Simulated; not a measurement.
# YSb: how the settings move a single-point run

Aim: see which settings change the result for YSb, by how much, and at what cost. The cell is built on a prototype (CsCl type) and needn't be the phase found in nature.

Program: an electronic-structure code. Level of theory: reference: DFT, PBE, plane waves, PAW. These are calculated values, not measurements.

2 further runs of the same task are left out: 1 for a known fault of the program, 1 that didn't finish.

### Step 1. The starting structure

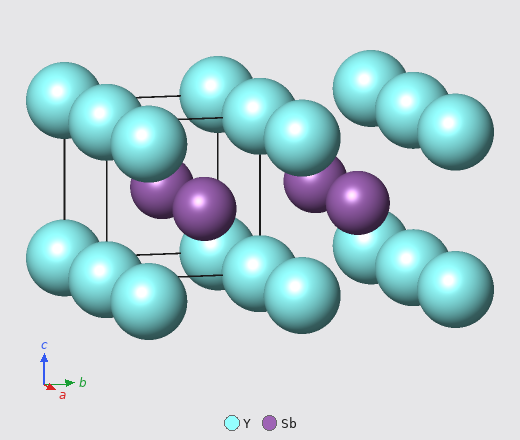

The starting structure, seen slightly off an axis (yttrium light teal, antimony purple). 2×2×1 cells are drawn. Atoms on the faces are drawn again on the opposite ones.

As a file:

```
CELL_PARAMETERS angstrom
3.80243 0.00000 0.00000
0.00000 3.80243 0.00000
0.00000 0.00000 3.80243
ATOMIC_POSITIONS crystal
Y 0.00000 0.00000 0.00000
Sb 0.50000 0.50000 0.50000
```

### Step 2. The reference run

Input file input.yaml:

```yaml
crystal:
  lattice:
    - [3.8024323448, 0.0, 0.0]
    - [0.0, 3.8024323448, 0.0]
    - [0.0, 0.0, 3.8024323448]
  atoms:
    - { symbol: "Y", position: [0.0, 0.0, 0.0] }
    - { symbol: Sb, position: [0.5, 0.5, 0.5] }
kpoints:
  mp_grid: { grid: [4, 4, 4] }
hamiltonian:
  xc: pbe
scf:
  occupations: { method: fermi_dirac, width: 0.02 }
  n_extra_bands: 4
output:
  forces: true
  stress: true
  eigenvalues: true
```

Command:

```bash
> dft run input.yaml --threads 4 --pin off --max-ram 3686MiB --backend cpu --events-out ev --progress --plain --runs-dir out
```

The main lines of its log:

```text
[...]
Basis set: ecut = 420 eV, 1045 PW (Γ), exchange–correlation on 54×54×54 points (8 copies of the dense FFT grid, shifted against one another)
[...]
k-points: 10 of 64
[...]
SCF iter   1: F=—  HF=-10334.772187 eV  |F-HF|=—  |Δ(HF+E_count)|=         —  Δρ=5.57e-3  dr2=3.44e-2  ethr=1.77e-3  ⟨swp⟩=6.0  Hψ=863  notcnv=0
preconditioner: auto → Resta (q_TF=auto, 2.408 Å⁻¹)  ε∞=6.2  [insulator: Δε(μ)=0.212 eV  Ē_g=6.237 eV  σ=0.020 eV  W_gap=0.66  n_scr=18 (ndim 8)  ℏωp=14.2 eV  f_vac=0.000  D(μ)=5.57/eV (n_scr^D=80)  ε∞_Penn≈6.2]
SCF iter   2: F=—  HF=-10334.765481 eV  |F-HF|=—  |Δ(HF+E_count)|=   6.71e-3  Δρ=3.03e-3  dr2=7.47e-3  ethr=1.32e-4  ⟨swp⟩=2.0  Hψ=284  notcnv=0
[...]
SCF iter   5: F=—  HF=-10334.764851 eV  |F-HF|=—  |Δ(HF+E_count)|=   1.69e-5  Δρ=4.29e-5  dr2=6.87e-7  ethr=1.14e-7  ⟨swp⟩=2.0  Hψ=209  notcnv=0
SCF iter   6: F=-10334.764852 eV  HF=-10334.764852 eV  |F-HF|=1.75e-8  |Δ(HF+E_count)|=   7.32e-7  Δρ=6.97e-6  dr2=1.32e-8  ethr=3.85e-10  ⟨swp⟩=6.6  Hψ=860  notcnv=0
[...]
SCF converged after 6 iterations
Free energy (F): -10334.764852 eV
[...]
E sigma→0 (E₀):  -10334.761175 eV
[...]
Fermi energy:    11.480991 eV
[...]
  P = ⅓ Tr σ = -0.1609 GPa (-1.609 kbar)
[...]
```

Wall time 0.7 s (4 threads of Arm Neoverse N1, shared host); peak memory 0.31 GiB.

### Step 3. Variant: occupations.method gaussian, occupations.width 0.001

input.yaml, as its differences from that of step 2:

```diff
@@ -13,3 +13,3 @@
 scf:
-  occupations: { method: fermi_dirac, width: 0.02 }
+  occupations: { method: gaussian, width: 0.001 }
   n_extra_bands: 4
```

Command:

```bash
> dft run input.yaml --threads 4 --pin off --max-ram 3686MiB --backend cpu --events-out ev --progress --plain --runs-dir out
```

What it wrote (excerpt; [...] marks lines left out):

```text
Warning: RAYON_NUM_THREADS=4 ignored (pool sized by the plan → 4); use --threads N
scf.n_extra_bands = 4 over 13 filled bands (N_el = 26.0): the run solves 17 bands
[...]
Pseudopotentials: kind: paw
Pseudopotential: Y, paw, valence charge 11, recommended cutoff 420 eV (normal), Y.paw
Pseudopotential: Sb, paw, valence charge 15, recommended cutoff 420 eV (normal), Sb.paw
Functional definition: PBE
[...]
Crystal: 2 atoms, lattice volume = 54.977 Å³
Basis set: ecut = 420 eV, 1045 PW (Γ), exchange–correlation on 54×54×54 points (8 copies of the dense FFT grid, shifted against one another)
Bands: 17, of which v1, the nominal top of the filled ones, is band 13 counted from 1 (12 counted from 0)
Symmetry: 48 space group operations
Space group: Pm-3m (ITA 221), of the structure as read, at distance tolerance 3.8e-5 Å
k-points: 10 of 64
[...]
SCF iter   1: F=—  HF=-10334.766376 eV  |F-HF|=—  |Δ(HF+E_count)|=         —  Δρ=5.62e-3  dr2=3.56e-2  ethr=1.77e-3  ⟨swp⟩=6.0  Hψ=862  notcnv=0
[...]
SCF iter   6: F=-10334.758627 eV  HF=-10334.758627 eV  |F-HF|=1.68e-8  |Δ(HF+E_count)|=   7.19e-7  Δρ=6.84e-6  dr2=1.30e-8  ethr=3.85e-10  ⟨swp⟩=6.2  Hψ=811  notcnv=0
[...]
SCF converged after 6 iterations
Free energy (F): -10334.758627 eV
[...]
E sigma→0 (E₀):  -10334.758575 eV
Entropy (-TS):   -0.000103 eV (-0.052 meV/atom)
Fermi energy:    11.463756 eV
[...]
--- Forces (eV/Å), atoms counted from 1 ---
  atom   1  Y     -0.00000000     0.00000000     0.00000000
  atom   2  Sb     0.00000000    -0.00000000     0.00000000
[...]
--- Stress (GPa, compression-positive) ---
       -0.125071       0.000000       0.000000
        0.000000      -0.125071       0.000000
        0.000000       0.000000      -0.125071
  P = ⅓ Tr σ = -0.1251 GPa (-1.251 kbar)
--- Band table (eV; the first three rows and the last of 10) ---
  k-point 0: bands = ["-31.6254", "-16.7498", "-16.7498", "-16.7452", "-16.7452", "-16.7452", "-11.5451", "-11.5451", "-11.5451", "0.9843", "10.8880", "10.8880", "11.8921", "11.8921", "11.8921", "14.5918", "14.5918"]
[...]
```

Run time: 0.71 s. Hardware: 4 threads of Arm Neoverse N1, shared host; peak memory 0.31 GiB.

Changing the smearing moves the energy by +1.3 meV/atom (σ→0 values).

### Step 4. Variant: dispersion d3bj

input.yaml, as its differences from that of step 2:

```diff
@@ -12,2 +12,3 @@
   xc: pbe
+  dispersion: d3bj
 scf:
```

Command:

```bash
> dft run input.yaml --threads 4 --pin off --max-ram 3686MiB --backend cpu --events-out ev --progress --plain --runs-dir out
```

What it wrote (excerpt; [...] marks lines left out):

```text
Warning: RAYON_NUM_THREADS=4 ignored (pool sized by the plan → 4); use --threads N
scf.n_extra_bands = 4 over 13 filled bands (N_el = 26.0): the run solves 17 bands
[...]
[... 4 set-up lines as earlier in the session ...]
[...]
Crystal: 2 atoms, lattice volume = 54.977 Å³
Basis set: ecut = 420 eV, 1045 PW (Γ), exchange–correlation on 54×54×54 points (8 copies of the dense FFT grid, shifted against one another)
Bands: 17, of which v1, the nominal top of the filled ones, is band 13 counted from 1 (12 counted from 0)
[... 2 set-up lines as earlier in the session ...]
k-points: 10 of 64
[...]
SCF iter   1: F=—  HF=-10335.681369 eV  |F-HF|=—  |Δ(HF+E_count)|=         —  Δρ=5.57e-3  dr2=3.44e-2  ethr=1.77e-3  ⟨swp⟩=6.0  Hψ=863  notcnv=0
[...]
SCF iter   6: F=-10335.674034 eV  HF=-10335.674034 eV  |F-HF|=1.75e-8  |Δ(HF+E_count)|=   7.32e-7  Δρ=6.97e-6  dr2=1.32e-8  ethr=3.85e-10  ⟨swp⟩=6.6  Hψ=860  notcnv=0
[...]
SCF converged after 6 iterations
Free energy (F): -10335.674034 eV
[...]
E sigma→0 (E₀):  -10335.670357 eV
Entropy (-TS):   -0.007353 eV (-3.677 meV/atom)
Fermi energy:    11.480991 eV
[...]
--- Forces (eV/Å), atoms counted from 1 ---
  atom   1  Y     -0.00000000     0.00000000     0.00000000
  atom   2  Sb     0.00000000    -0.00000000     0.00000000
[...]
--- Stress (GPa, compression-positive) ---
       -2.850284       0.000000       0.000000
        0.000000      -2.850284       0.000000
        0.000000       0.000000      -2.850284
  P = ⅓ Tr σ = -2.8503 GPa (-28.503 kbar)
--- Band table (eV; the first three rows and the last of 10) ---
  k-point 0: bands = ["-31.6189", "-16.7547", "-16.7547", "-16.7502", "-16.7502", "-16.7502", "-11.5391", "-11.5391", "-11.5391", "0.9821", "10.8903", "10.8903", "11.8902", "11.8902", "11.8902", "14.5954", "14.5954"]
[...]
```

Run time: 0.71 s. Hardware: 4 threads of Arm Neoverse N1, shared host; peak memory 0.32 GiB.

The energy moves by -454.6 meV/atom, nearly all of it the dispersion term itself (-454.6 meV/atom); that offset belongs to the model and is no gain or loss of stability; the pressure goes from -0.2 to -2.9 GPa.

### Step 5. Variant: occupations.method methfessel_paxton, occupations.width 0.001

input.yaml, as its differences from that of step 2:

```diff
@@ -13,3 +13,3 @@
 scf:
-  occupations: { method: fermi_dirac, width: 0.02 }
+  occupations: { method: methfessel_paxton, width: 0.001 }
   n_extra_bands: 4
```

Command:

```bash
> dft run input.yaml --threads 4 --pin off --max-ram 3686MiB --backend cpu --events-out ev --progress --plain --runs-dir out
```

What it wrote (excerpt; [...] marks lines left out):

```text
Warning: RAYON_NUM_THREADS=4 ignored (pool sized by the plan → 4); use --threads N
scf.n_extra_bands = 4 over 13 filled bands (N_el = 26.0): the run solves 17 bands
[...]
[... 4 set-up lines as earlier in the session ...]
[...]
Crystal: 2 atoms, lattice volume = 54.977 Å³
Basis set: ecut = 420 eV, 1045 PW (Γ), exchange–correlation on 54×54×54 points (8 copies of the dense FFT grid, shifted against one another)
Bands: 17, of which v1, the nominal top of the filled ones, is band 13 counted from 1 (12 counted from 0)
[... 2 set-up lines as earlier in the session ...]
k-points: 10 of 64
[...]
SCF converged after 6 iterations
Stability not checked: this state was not tested for a lower state beside it, because cold or Methfessel-Paxton smearing, or corrected tetrahedra, fill the levels in a way that the test cannot read (fill_not_monotonic; see scf.lower_state_search)
Free energy (F): -10334.758575 eV
[...]
E sigma→0 (E₀):  -10334.758562 eV
Entropy (-TS):   -0.000051 eV (-0.026 meV/atom)
Fermi energy:    11.463706 eV
[...]
--- Forces (eV/Å), atoms counted from 1 ---
  atom   1  Y     -0.00000000     0.00000000     0.00000000
  atom   2  Sb     0.00000000     0.00000000     0.00000000
[...]
--- Stress (GPa, compression-positive) ---
       -0.125070       0.000000       0.000000
       -0.000000      -0.125070       0.000000
        0.000000       0.000000      -0.125070
  P = ⅓ Tr σ = -0.1251 GPa (-1.251 kbar)
--- Band table (eV; the first three rows and the last of 10) ---
  k-point 0: bands = ["-31.6254", "-16.7498", "-16.7498", "-16.7452", "-16.7452", "-16.7452", "-11.5451", "-11.5451", "-11.5451", "0.9843", "10.8880", "10.8880", "11.8921", "11.8921", "11.8921", "14.5918", "14.5918"]
[...]
```

Run time: 0.73 s. Hardware: 4 threads of Arm Neoverse N1, shared host; peak memory 0.31 GiB.

Changing the smearing moves the energy by +1.3 meV/atom (σ→0 values).

### Step 6. Changed: occupations.width 0.001

input.yaml, as its differences from that of step 2:

```diff
@@ -13,3 +13,3 @@
 scf:
-  occupations: { method: fermi_dirac, width: 0.02 }
+  occupations: { method: fermi_dirac, width: 0.001 }
   n_extra_bands: 4
```

Command:

```bash
> dft run input.yaml --threads 4 --pin off --max-ram 3686MiB --backend cpu --events-out ev --progress --plain --runs-dir out
```

What it wrote (excerpt; [...] marks lines left out):

```text
Warning: RAYON_NUM_THREADS=4 ignored (pool sized by the plan → 4); use --threads N
scf.n_extra_bands = 4 over 13 filled bands (N_el = 26.0): the run solves 17 bands
[...]
[... 4 set-up lines as earlier in the session ...]
[...]
Crystal: 2 atoms, lattice volume = 54.977 Å³
Basis set: ecut = 420 eV, 1045 PW (Γ), exchange–correlation on 54×54×54 points (8 copies of the dense FFT grid, shifted against one another)
Bands: 17, of which v1, the nominal top of the filled ones, is band 13 counted from 1 (12 counted from 0)
[... 2 set-up lines as earlier in the session ...]
k-points: 10 of 64
[...]
SCF iter   1: F=—  HF=-10334.766527 eV  |F-HF|=—  |Δ(HF+E_count)|=         —  Δρ=5.62e-3  dr2=3.56e-2  ethr=1.77e-3  ⟨swp⟩=6.0  Hψ=862  notcnv=0
[...]
SCF iter   6: F=-10334.758778 eV  HF=-10334.758778 eV  |F-HF|=1.68e-8  |Δ(HF+E_count)|=   7.19e-7  Δρ=6.84e-6  dr2=1.30e-8  ethr=3.85e-10  ⟨swp⟩=6.2  Hψ=811  notcnv=0
[...]
SCF converged after 6 iterations
Free energy (F): -10334.758778 eV
[...]
E sigma→0 (E₀):  -10334.758651 eV
Entropy (-TS):   -0.000255 eV (-0.127 meV/atom)
Fermi energy:    11.463943 eV
[...]
--- Forces (eV/Å), atoms counted from 1 ---
  atom   1  Y     -0.00000000     0.00000000     0.00000000
  atom   2  Sb     0.00000000    -0.00000000     0.00000000
[...]
--- Stress (GPa, compression-positive) ---
       -0.125071       0.000000       0.000000
        0.000000      -0.125071       0.000000
        0.000000       0.000000      -0.125071
  P = ⅓ Tr σ = -0.1251 GPa (-1.251 kbar)
--- Band table (eV; the first three rows and the last of 10) ---
  k-point 0: bands = ["-31.6254", "-16.7498", "-16.7498", "-16.7452", "-16.7452", "-16.7452", "-11.5451", "-11.5451", "-11.5451", "0.9843", "10.8880", "10.8880", "11.8921", "11.8921", "11.8921", "14.5918", "14.5918"]
[...]
```

Run time: 0.7 s. Hardware: 4 threads of Arm Neoverse N1, shared host; peak memory 0.31 GiB.

Changing the smearing moves the energy by +1.3 meV/atom (σ→0 values).

### Step 7. Changed: occupations.method gaussian, occupations.width 0.05

input.yaml, as its differences from that of step 2:

```diff
@@ -13,3 +13,3 @@
 scf:
-  occupations: { method: fermi_dirac, width: 0.02 }
+  occupations: { method: gaussian, width: 0.05 }
   n_extra_bands: 4
```

Command:

```bash
> dft run input.yaml --threads 4 --pin off --max-ram 3686MiB --backend cpu --events-out ev --progress --plain --runs-dir out
```

What it wrote (excerpt; [...] marks lines left out):

```text
Warning: RAYON_NUM_THREADS=4 ignored (pool sized by the plan → 4); use --threads N
scf.n_extra_bands = 4 over 13 filled bands (N_el = 26.0): the run solves 17 bands
[...]
[... 4 set-up lines as earlier in the session ...]
[...]
Crystal: 2 atoms, lattice volume = 54.977 Å³
Basis set: ecut = 420 eV, 1045 PW (Γ), exchange–correlation on 54×54×54 points (8 copies of the dense FFT grid, shifted against one another)
Bands: 17, of which v1, the nominal top of the filled ones, is band 13 counted from 1 (12 counted from 0)
[... 2 set-up lines as earlier in the session ...]
k-points: 10 of 64
[...]
SCF iter   1: F=—  HF=-10334.772133 eV  |F-HF|=—  |Δ(HF+E_count)|=         —  Δρ=5.57e-3  dr2=3.43e-2  ethr=1.77e-3  ⟨swp⟩=6.0  Hψ=859  notcnv=0
[...]
SCF iter   6: F=-10334.764775 eV  HF=-10334.764775 eV  |F-HF|=1.76e-8  |Δ(HF+E_count)|=   7.29e-7  Δρ=7.02e-6  dr2=1.34e-8  ethr=3.85e-10  ⟨swp⟩=6.7  Hψ=845  notcnv=0
[...]
SCF converged after 6 iterations
Free energy (F): -10334.764775 eV
[...]
E sigma→0 (E₀):  -10334.761147 eV
Entropy (-TS):   -0.007255 eV (-3.628 meV/atom)
Fermi energy:    11.482675 eV
[...]
--- Forces (eV/Å), atoms counted from 1 ---
  atom   1  Y     -0.00000000     0.00000000     0.00000000
  atom   2  Sb     0.00000000     0.00000000     0.00000000
[...]
--- Stress (GPa, compression-positive) ---
       -0.160602       0.000000       0.000000
       -0.000000      -0.160602       0.000000
        0.000000       0.000000      -0.160602
  P = ⅓ Tr σ = -0.1606 GPa (-1.606 kbar)
--- Band table (eV; the first three rows and the last of 10) ---
  k-point 0: bands = ["-31.6190", "-16.7546", "-16.7546", "-16.7501", "-16.7501", "-16.7501", "-11.5391", "-11.5391", "-11.5391", "0.9822", "10.8903", "10.8903", "11.8903", "11.8903", "11.8903", "14.5953", "14.5953"]
[...]
```

Run time: 0.7 s. Hardware: 4 threads of Arm Neoverse N1, shared host; peak memory 0.31 GiB.

Changing the smearing hardly moves the energy: 0.0 meV/atom.

### Step 8. Changed: mixing.ndim 1

input.yaml, as its differences from that of step 2:

```diff
@@ -15,2 +15,4 @@
   n_extra_bands: 4
+  mixing: { ndim: 1 }
+  max_iter: 55
 output:
```

Command:

```bash
> dft run input.yaml --threads 4 --pin off --max-ram 3686MiB --backend cpu --events-out ev --progress --plain --runs-dir out
```

What it wrote (excerpt; [...] marks lines left out):

```text
Warning: RAYON_NUM_THREADS=4 ignored (pool sized by the plan → 4); use --threads N
scf.n_extra_bands = 4 over 13 filled bands (N_el = 26.0): the run solves 17 bands
[...]
[... 4 set-up lines as earlier in the session ...]
[...]
Crystal: 2 atoms, lattice volume = 54.977 Å³
Basis set: ecut = 420 eV, 1045 PW (Γ), exchange–correlation on 54×54×54 points (8 copies of the dense FFT grid, shifted against one another)
Bands: 17, of which v1, the nominal top of the filled ones, is band 13 counted from 1 (12 counted from 0)
[... 2 set-up lines as earlier in the session ...]
k-points: 10 of 64
[...]
SCF iter   1: F=—  HF=-10334.772187 eV  |F-HF|=—  |Δ(HF+E_count)|=         —  Δρ=5.57e-3  dr2=3.44e-2  ethr=1.77e-3  ⟨swp⟩=6.0  Hψ=863  notcnv=0
[...]
SCF iter  20: F=-10334.764852 eV  HF=-10334.764852 eV  |F-HF|=1.36e-9  |Δ(HF+E_count)|=   1.72e-9  Δρ=2.07e-6  dr2=2.38e-9  ethr=1.96e-11  ⟨swp⟩=1.8  Hψ=396  notcnv=0
[...]
SCF converged after 20 iterations
Free energy (F): -10334.764852 eV
[...]
E sigma→0 (E₀):  -10334.761175 eV
Entropy (-TS):   -0.007353 eV (-3.677 meV/atom)
Fermi energy:    11.480981 eV
[...]
--- Forces (eV/Å), atoms counted from 1 ---
  atom   1  Y     -0.00000000    -0.00000000    -0.00000000
  atom   2  Sb     0.00000000     0.00000000     0.00000000
[...]
--- Stress (GPa, compression-positive) ---
       -0.161009       0.000000       0.000000
        0.000000      -0.161009       0.000000
        0.000000       0.000000      -0.161009
  P = ⅓ Tr σ = -0.1610 GPa (-1.610 kbar)
--- Band table (eV; the first three rows and the last of 10) ---
  k-point 0: bands = ["-31.6189", "-16.7549", "-16.7549", "-16.7503", "-16.7503", "-16.7503", "-11.5391", "-11.5391", "-11.5391", "0.9821", "10.8903", "10.8903", "11.8902", "11.8902", "11.8902", "14.5954", "14.5954"]
[...]
```

Run time: 1 s. Hardware: 4 threads of Arm Neoverse N1, shared host; peak memory 0.31 GiB.

With the changed mixing the energy agrees within 0.5 meV/atom. Cost: 20 SCF cycles against 6.

### Step 9. Side by side

```csv
run,ending,energy change,pressure (GPa),gap (eV),force (eV/Å),cycles,time
reference,converged,0,-0.2,0.00,0.00,6,0.7 s
"1: occupations.method gaussian, occupations.width 0.001",converged,+1.3 meV/atom (σ→0),-0.1,0.00,0.00,6,0.71 s
2: dispersion d3bj,converged,-454.6 meV/atom (offset of the dispersion model),-2.9,0.00,0.00,6,0.71 s
"3: occupations.method methfessel_paxton, occupations.width 0.001",converged,+1.3 meV/atom (σ→0),-0.1,0.00,0.00,6,0.73 s
4: occupations.width 0.001,converged,+1.3 meV/atom (σ→0),-0.1,0.00,0.00,6,0.7 s
"5: occupations.method gaussian, occupations.width 0.05",converged,0.0 meV/atom (σ→0),-0.2,0.00,0.00,6,0.7 s
6: mixing.ndim 1,converged,0.0 meV/atom,-0.2,0.00,0.00,20,1 s
```

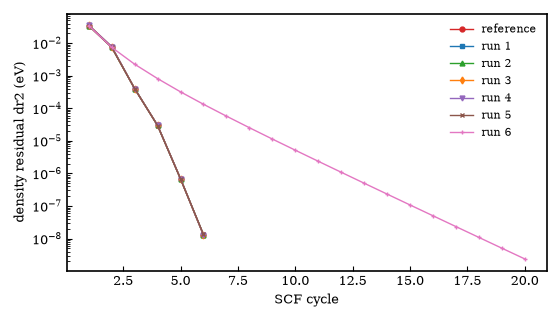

Residual by cycle in the longest SCF loop of each run; runs are numbered as in the table.

**Reading.** The pressure spans -2.9 to -0.1 GPa over the reference and the converged variants.
